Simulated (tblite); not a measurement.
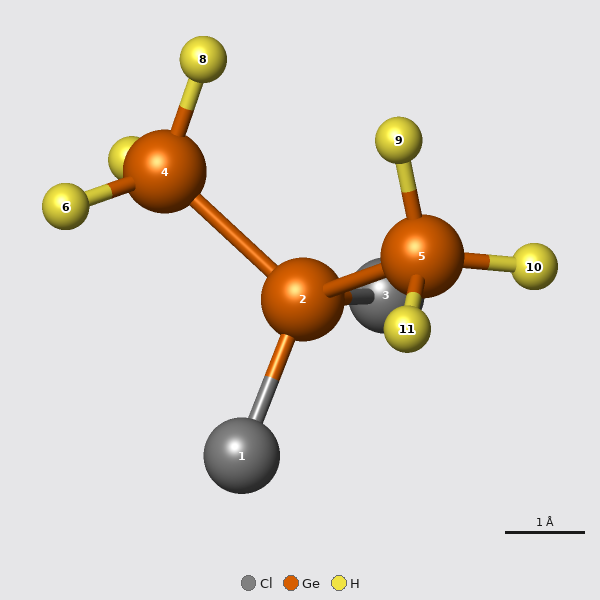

*The input geometry (ball-and-stick view, seen at a tilt; atoms are numbered from 1 in the order of the input). Sticks mark near contacts.*

Bond lengths as drawn: Cl–Ge 2.16 to 2.17 Å, Ge–Ge 2.39 to 2.40 Å and Ge–H 1.54 to 1.56 Å.

## Ge3H6Cl2: geometry relaxation

Ge3H6Cl2 (Ge(GeH3)2Cl2), SMILES [Cl][Ge]([Cl])([GeH3])[GeH3], computed with GFN1-xTB, U-SCC, GBSA solvent acetone (tblite 0.8.0).

## Input file (run.py)
```python
import json
import numpy as np
from ase import Atoms
from rdkit import Chem
from rdkit.Chem import AllChem
from tblite.ase import TBLite
from ase.units import kJ, mol as mol_
from ase.units import Debye
from ase.optimize import GPMin

mol = Chem.AddHs(Chem.MolFromSmiles('[Cl][Ge]([Cl])([GeH3])[GeH3]'))
AllChem.EmbedMolecule(mol, randomSeed=9242)
system = Atoms([a.GetSymbol() for a in mol.GetAtoms()], positions=mol.GetConformer().GetPositions())
start = system.get_positions()

system.calc = TBLite(
    method="GFN1-xTB",
    charge=0,
    spin_polarization=1.0,
    solvation=("gbsa", "acetone"),
    verbosity=0,
)
opt = GPMin(system, trajectory="opt.traj", logfile="-")
done = opt.run(fmax=0.01, steps=200)
print("converged:", done, "after", opt.nsteps, "steps")
print(f"Energy: {system.get_potential_energy() / (kJ / mol_):.6f} kJ/mol")
print(f"Dipole: {np.linalg.norm(system.get_dipole_moment()) / Debye:.4f} D")
for a, q in zip(system, system.get_charges()):
    print(f"{a.symbol}{a.index + 1} {q:+.4f}")
print("Final positions (angstrom):")
for a in system:
    print(f"{a.symbol:<2} {a.x:12.6f} {a.y:12.6f} {a.z:12.6f}")
print(f"largest displacement {np.linalg.norm(system.positions - start, axis=1).max():.4f} angstrom")
json.dump(dict(energy=system.get_potential_energy(), forces=system.get_forces().tolist(), dipole=system.get_dipole_moment().tolist(), charges=system.get_charges().tolist(),
               symbols=system.get_chemical_symbols(), start=start.tolist(), final=system.positions.tolist(), success=bool(done)), open("results.json", "w"))
```

Launched with:
```bash
python run.py
```

## Output
```
Step     Time          Energy          fmax
GPMin:    0 17:32:31     -458.714274        0.891420
GPMin:    1 17:32:31     -458.752424        1.245040
GPMin:    2 17:32:31     -458.965536        0.599931
GPMin:    3 17:32:31     -458.989373        0.687046
GPMin:    4 17:32:31     -459.012581        0.160781
GPMin:    5 17:32:31     -459.013938        0.153297
GPMin:    6 17:32:31     -459.015047        0.288867
GPMin:    7 17:32:31     -459.020073        0.359101
GPMin:    8 17:32:31     -459.021946        0.595332
GPMin:    9 17:32:31     -459.034973        0.176078
GPMin:   10 17:32:31     -459.038279        0.195044
GPMin:   11 17:32:31     -459.048885        0.100081
GPMin:   12 17:32:32     -459.053548        0.111157
GPMin:   13 17:32:32     -459.056267        0.127919
GPMin:   14 17:32:32     -459.059207        0.192313
GPMin:   15 17:32:32     -459.063043        0.303774
GPMin:   16 17:32:32     -459.068210        0.261851
GPMin:   17 17:32:32     -459.068614        0.304022
GPMin:   18 17:32:32     -459.073709        0.196816
GPMin:   19 17:32:32     -459.075965        0.119755
GPMin:   20 17:32:32     -459.079513        0.202961
GPMin:   21 17:32:32     -459.079810        0.318683
GPMin:   22 17:32:32     -459.083630        0.169490
GPMin:   23 17:32:32     -459.087632        0.118950
GPMin:   24 17:32:32     -459.088649        0.277689
GPMin:   25 17:32:32     -459.092216        0.131967
GPMin:   26 17:32:32     -459.094456        0.130616
GPMin:   27 17:32:33     -459.098919        0.175455
GPMin:   28 17:32:33     -459.100429        0.157163
GPMin:   29 17:32:33     -459.103555        0.183789
GPMin:   30 17:32:33     -459.105389        0.177822
GPMin:   31 17:32:33     -459.108655        0.081728
GPMin:   32 17:32:33     -459.109414        0.114404
GPMin:   33 17:32:33     -459.109702        0.126725
GPMin:   34 17:32:34     -459.111041        0.038647
GPMin:   35 17:32:34     -459.112642        0.049500
GPMin:   36 17:32:34     -459.113043        0.059284
GPMin:   37 17:32:34     -459.113323        0.063723
GPMin:   38 17:32:34     -459.113695        0.057572
GPMin:   39 17:32:35     -459.114083        0.019013
GPMin:   40 17:32:35     -459.114222        0.036304
GPMin:   41 17:32:35     -459.114300        0.010829
GPMin:   42 17:32:35     -459.114441        0.016270
GPMin:   43 17:32:36     -459.114639        0.014961
GPMin:   44 17:32:36     -459.114838        0.015898
GPMin:   45 17:32:36     -459.114916        0.009316
converged: True after 45 steps
Energy: -44297.855510 kJ/mol
Dipole: 3.4813 D
Cl1 -0.1336
Ge2 +0.3143
Cl3 -0.1335
Ge4 +0.0650
Ge5 +0.0649
H6 -0.0305
H7 -0.0275
H8 -0.0306
H9 -0.0306
H10 -0.0276
H11 -0.0305
Final positions (angstrom):
Cl     0.260605    -1.453789     1.809989
Ge     0.083608    -0.462409    -0.129051
Cl     0.388406    -2.073692    -1.573453
Ge    -2.237635    -0.020525    -0.305894
Ge     2.098481     0.775650    -0.269905
H     -2.768182     0.983135     0.669783
H     -2.976237    -1.296387    -0.037327
H     -2.675631     0.440704    -1.660889
H      2.324297     1.462521    -1.580591
H      3.239781    -0.178691    -0.090993
H      2.262507     1.823484     0.786556
largest displacement 1.1272 angstrom
```

## Trajectory as extended XYZ (Å, eV, eV/Å), 9 of the 46 frames kept, from step=0 to step=45
```
11
Properties=species:S:1:pos:R:3:forces:R:3 step=0 energy=-458.71427
Cl    0.2882   -1.1025    2.3657   -0.0944  -0.2280  -0.0969
Ge    0.1540   -0.7933    0.2171   -0.0761   0.8608  -0.2189
Cl    0.4404   -2.6232   -0.8874    0.0498  -0.1420   0.1170
Ge   -1.9944    0.0443   -0.4320   -0.3260  -0.5023  -0.0796
Ge    1.8976    0.7431   -0.3497   -0.0525  -0.1464   0.1189
H    -2.6956    0.7540    0.7370    0.1377  -0.1047  -0.6598
H    -2.9115   -1.1448   -0.8467    0.3198   0.6780   0.1927
H    -1.9045    0.9246   -1.7138   -0.1455  -0.3441   0.7743
H     1.2785    1.7942   -1.3218    0.5699  -0.4652   0.4551
H     2.9966   -0.0740   -1.0510   -0.2467   0.6656   0.2134
H     2.4506    1.4778    0.9008   -0.1362  -0.2716  -0.8162
11
Properties=species:S:1:pos:R:3:forces:R:3 step=6 energy=-459.01505
Cl    0.1808   -1.2098    2.2985    0.0124   0.0171  -0.0195
Ge    0.1290   -0.6911    0.1885   -0.0251   0.0962   0.0362
Cl    0.4695   -2.5705   -0.8393    0.0091  -0.0218  -0.0540
Ge   -2.0636   -0.0066   -0.3935    0.0703  -0.1048  -0.1604
Ge    1.9432    0.7374   -0.3598    0.0899  -0.1922   0.1960
H    -2.7979    0.7488    0.6617   -0.0340   0.1186   0.0004
H    -2.9614   -1.1448   -0.7687   -0.0009  -0.0137  -0.0077
H    -1.9983    0.8629   -1.6294   -0.0969  -0.0466   0.1687
H     1.4900    1.7815   -1.3278    0.0384   0.0952  -0.0725
H     3.0801    0.0164   -1.0231   -0.0328   0.0641   0.0213
H     2.5287    1.4757    0.8111   -0.0305  -0.0119  -0.1085
11
Properties=species:S:1:pos:R:3:forces:R:3 step=11 energy=-459.04888
Cl    0.1391   -1.1859    2.2285    0.0166  -0.0027   0.0465
Ge    0.1120   -0.5795    0.1462    0.0069  -0.0475  -0.0878
Cl    0.4783   -2.4388   -0.9505   -0.0244   0.0640   0.0069
Ge   -2.1302   -0.0323   -0.3925    0.0081  -0.0023  -0.0251
Ge    2.0238    0.7422   -0.3310   -0.0631   0.0172   0.0486
H    -2.8443    0.7529    0.6607   -0.0229   0.0087   0.0297
H    -2.9608   -1.2499   -0.6559    0.0079  -0.0075   0.0303
H    -2.2381    0.7960   -1.6379   -0.0090  -0.0080  -0.0184
H     1.6947    1.7809   -1.3649    0.0605   0.0011   0.0159
H     3.1275   -0.0756   -0.9202    0.0431   0.0015   0.0153
H     2.5979    1.4902    0.8358   -0.0238  -0.0244  -0.0618
11
Properties=species:S:1:pos:R:3:forces:R:3 step=17 energy=-459.06861
Cl    0.1687   -1.1549    2.1105    0.0351  -0.0078   0.0335
Ge    0.0951   -0.4898    0.0381    0.0971   0.1102   0.0122
Cl    0.3988   -2.3192   -1.0984    0.0437  -0.0632  -0.0762
Ge   -2.1914   -0.0454   -0.3676   -0.2919   0.0846  -0.0089
Ge    2.0921    0.7619   -0.3293   -0.2262  -0.0138  -0.1730
H    -2.9129    0.7756    0.6747    0.1286  -0.1131  -0.1116
H    -2.9518   -1.3444   -0.4708    0.0911   0.1393   0.0320
H    -2.4451    0.6738   -1.6650    0.0048  -0.0692   0.0614
H     1.9959    1.7945   -1.4236    0.0051  -0.1101   0.1046
H     3.2057   -0.1465   -0.7335    0.0555  -0.0468   0.0096
H     2.5448    1.4945    0.8833    0.0571   0.0899   0.1165
11
Properties=species:S:1:pos:R:3:forces:R:3 step=22 energy=-459.08363
Cl    0.2191   -1.1549    2.0472   -0.0279  -0.0375  -0.0086
Ge    0.0800   -0.4505   -0.0121    0.0049  -0.0669  -0.0862
Cl    0.4131   -2.2579   -1.2203   -0.0345   0.0939   0.0585
Ge   -2.2280   -0.0294   -0.3699   -0.0101  -0.0757  -0.0754
Ge    2.0935    0.7587   -0.3189   -0.0862   0.0598   0.0562
H    -2.8769    0.8077    0.6892    0.0021   0.0109  -0.0541
H    -2.9375   -1.3557   -0.3547    0.0106   0.0934   0.0015
H    -2.5434    0.6020   -1.7009    0.0078  -0.0597   0.1585
H     2.0928    1.7441   -1.4419    0.0103   0.0261  -0.0448
H     3.2054   -0.1912   -0.6049    0.0998  -0.0652   0.0058
H     2.4820    1.5272    0.9053    0.0230   0.0209  -0.0115
11
Properties=species:S:1:pos:R:3:forces:R:3 step=28 energy=-459.10043
Cl    0.1978   -1.2817    1.9364    0.0104   0.0204  -0.0089
Ge    0.0784   -0.4362   -0.0785   -0.0179  -0.0098   0.0610
Cl    0.4128   -2.1726   -1.3554    0.0079  -0.0113  -0.0611
Ge   -2.2465   -0.0409   -0.3496   -0.0350   0.1058  -0.0497
Ge    2.1075    0.7796   -0.2897    0.0477  -0.1026   0.0079
H    -2.8340    0.8855    0.6776    0.0282  -0.0391  -0.0915
H    -2.9748   -1.3418   -0.1946    0.0274   0.0045   0.0008
H    -2.6380    0.4982   -1.7007    0.0263  -0.0432   0.1488
H     2.2144    1.6579   -1.4907   -0.0181   0.0415  -0.0878
H     3.2391   -0.2004   -0.4125   -0.0485   0.0147   0.0320
H     2.4433    1.6523    0.8758   -0.0284   0.0192   0.0483
11
Properties=species:S:1:pos:R:3:forces:R:3 step=34 energy=-459.11104
Cl    0.2173   -1.3729    1.8791    0.0091  -0.0169   0.0008
Ge    0.0793   -0.4459   -0.0943    0.0186   0.0205   0.0126
Cl    0.4016   -2.1015   -1.4817   -0.0135  -0.0232  -0.0113
Ge   -2.2394   -0.0220   -0.3246    0.0156  -0.0156  -0.0242
Ge    2.1034    0.7697   -0.2756    0.0019   0.0320   0.0216
H    -2.8108    0.9559    0.6520   -0.0096  -0.0067   0.0116
H    -2.9421   -1.3261   -0.0966   -0.0312   0.0203   0.0031
H    -2.6520    0.4501   -1.6839   -0.0065  -0.0062   0.0052
H     2.2423    1.5609   -1.5374    0.0141   0.0087  -0.0203
H     3.2464   -0.1977   -0.2654    0.0050  -0.0090   0.0140
H     2.3540    1.7294    0.8466   -0.0034  -0.0040  -0.0130
11
Properties=species:S:1:pos:R:3:forces:R:3 step=39 energy=-459.11408
Cl    0.2656   -1.4360    1.8390   -0.0046  -0.0013  -0.0030
Ge    0.0829   -0.4571   -0.1042    0.0009   0.0127  -0.0141
Cl    0.3768   -2.0783   -1.5402    0.0056  -0.0064   0.0014
Ge   -2.2381   -0.0234   -0.3098   -0.0053  -0.0040   0.0033
Ge    2.1001    0.7766   -0.2728    0.0013   0.0002   0.0029
H    -2.7977    0.9801    0.6489    0.0038  -0.0016   0.0088
H    -2.9768   -1.3028   -0.0566    0.0056   0.0026   0.0030
H    -2.6534    0.4299   -1.6745    0.0007   0.0043  -0.0056
H     2.2950    1.5117   -1.5622   -0.0032  -0.0100  -0.0018
H     3.2434   -0.1858   -0.1635    0.0000  -0.0033   0.0008
H     2.3023    1.7852    0.8142   -0.0048   0.0068   0.0043
11
Properties=species:S:1:pos:R:3:forces:R:3 step=45 energy=-459.11492
Cl    0.2606   -1.4538    1.8100   -0.0037  -0.0039  -0.0001
Ge    0.0836   -0.4624   -0.1290   -0.0004   0.0029   0.0004
Cl    0.3884   -2.0737   -1.5735   -0.0031   0.0026   0.0076
Ge   -2.2376   -0.0205   -0.3059    0.0011  -0.0006   0.0011
Ge    2.0985    0.7756   -0.2699    0.0022   0.0040  -0.0009
H    -2.7682    0.9831    0.6698    0.0014  -0.0050  -0.0009
H    -2.9762   -1.2964   -0.0373   -0.0027   0.0006  -0.0042
H    -2.6756    0.4407   -1.6609   -0.0041   0.0005   0.0023
H     2.3243    1.4625   -1.5806    0.0080  -0.0034   0.0034
H     3.2398   -0.1787   -0.0910    0.0040   0.0025  -0.0041
H     2.2625    1.8235    0.7866   -0.0026  -0.0001  -0.0046
```

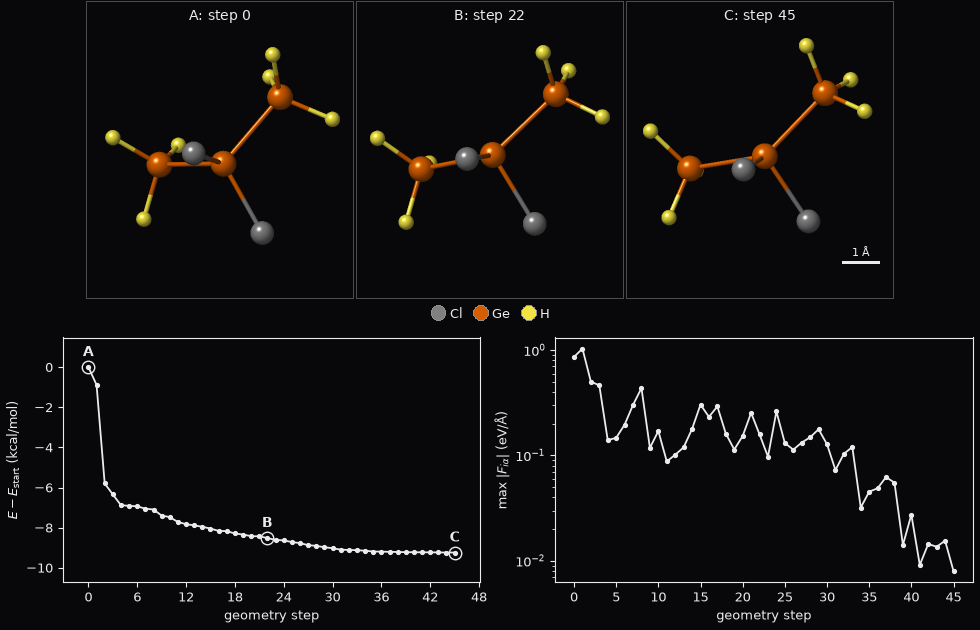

*Frames of the relaxation (ball-and-stick view, seen at a tilt) above the curves, on which the letters mark them (steps are counted from 0).*

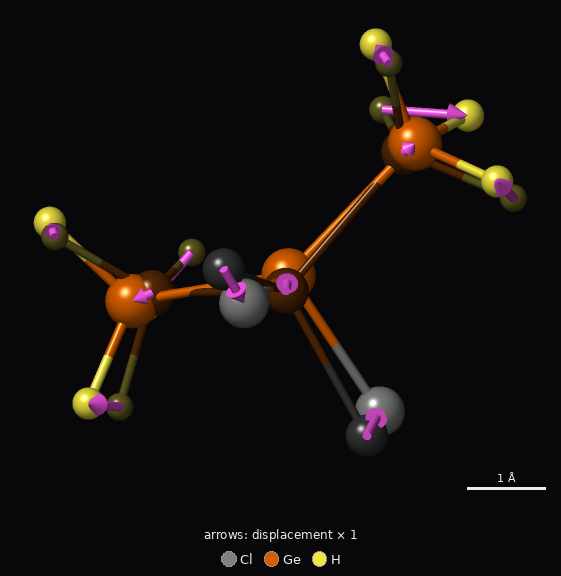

*Start (faint) and end (solid) with the displacements as pink arrows, at true length (ball-and-stick view, seen at a tilt). The two geometries are laid on each other by the best rigid fit.*

After 45 geometry steps the energy has fallen by 9.24 kcal/mol. Largest force component: 0.86 eV/Å at the start, 0.008 eV/Å at the end. The atom that moves furthest after the best rigid fit is H9 (1.14 Å). By element the largest moves are H 1.14 Å, Cl 0.84 Å, Ge 0.48 Å. Among the contacts that change: Ge4–H7 1.558 → 1.498 Å, Ge5–H11 1.552 → 1.497 Å, Ge4–H6 1.537 → 1.497 Å, Ge2–Cl3 2.157 → 2.185 Å. Among the angles that change: Ge4–Ge2–Ge5 111.4° → 137.0°, Cl1–Ge2–Ge4 111.9° → 103.3°, Cl1–Ge2–Cl3 112.2° → 103.9°. (Atoms are counted from 1 in the order of the input.)

## Summary

| quantity | value |
| --- | --- |
| outcome | converged |
| total energy | −16.872162 hartree |
| largest force | 0.009 eV/Å |
| dipole moment | 3.48 D |
| hardware | 1 thread of Arm Neoverse V1, 24 GiB of memory available, shared host |
| wall time | 6.3 s |
| peak memory | 0.23 GiB |
